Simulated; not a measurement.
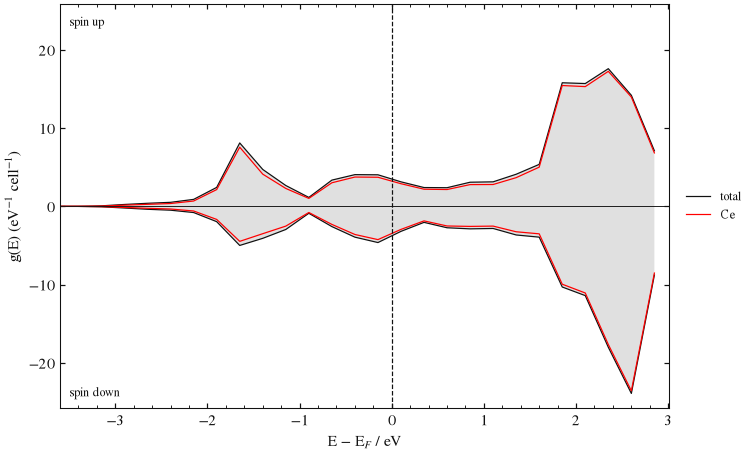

Density of states. Energies are counted from the Fermi level. The partial curves are projected on Löwdin-orthogonalised atomic shells. Spin-down states are drawn negative.

System: LiCe, space group P2/m (No. 10), 6 atoms in the cell, a structure borrowed from another compound.

Level of theory: DFT with PBE, PAW plane waves, Ueff = 3.21 eV on Ce f, spin-polarised, 4×5×3 k mesh, 420 eV cutoff, Fermi-Dirac smearing of 0.1 eV.

### Metal or insulator, and how many states lie at the Fermi level?

It is a metal. The density of states at the Fermi level is about 7.5 per eV and cell (mean within 0.25 eV), or 1.2 per atom.

### Which states dominate at the Fermi level?

By projected weight, the states within 0.3 eV of the Fermi level are Ce almost alone.

The run may have settled in a state above the lowest, so this need not be the ground state. The structure was built from a prototype or by substitution, so it need not be a known phase. The cell is at 5 GPa in this functional.

Run time: the run behind this (6 atoms in its input) needed 30 min of wall time on one thread (processor not recorded). The program was a development build.
